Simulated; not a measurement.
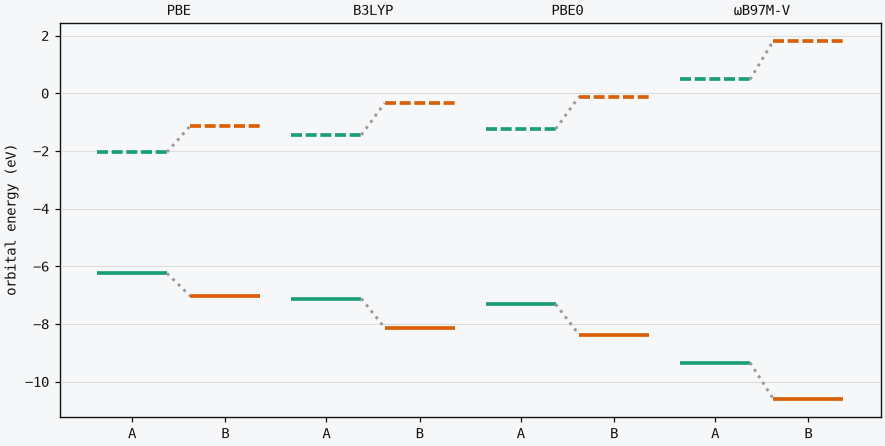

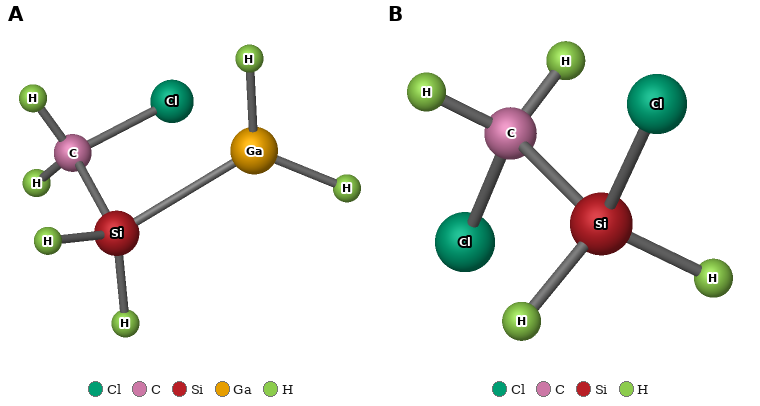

One change: A, CH₆ClGaSi (SMILES ClC[SiH2][GaH2]), becomes B, CH₄Cl₂Si (SMILES ClC[SiH2]Cl). GaH₂ on Si is replaced by Cl. HOMO (solid) and LUMO (dashed) computed in def2-TZVPP at PBE0-D4/def2-TZVP geometries, both minima by their frequencies, gas phase. Empty levels above zero depend strongly on the basis.

Q: What does the change do to HOMO and LUMO?

A: PBE: the HOMO falls by 0.79 eV, the LUMO rises by 0.91 eV, and the separation goes from 4.20 to 5.90 eV. B3LYP: the HOMO falls by 1.01 eV, the LUMO rises by 1.10 eV, and the separation goes from 5.68 to 7.79 eV. PBE0: the HOMO falls by 1.06 eV, the LUMO rises by 1.12 eV, and the separation goes from 6.08 to 8.26 eV. ωB97M-V: the HOMO falls by 1.26 eV, the LUMO rises by 1.34 eV, and the separation goes from 9.82 to 12.43 eV.

Q: Do the functionals agree on the effect?

A: They agree on the direction for both levels; the HOMO shift lies between −1.26 and −0.79 eV and the LUMO shift between 0.91 and 1.34 eV, while the separations themselves differ by up to 6.5 eV between functionals.

Caveats: one conformer of each flexible molecule.
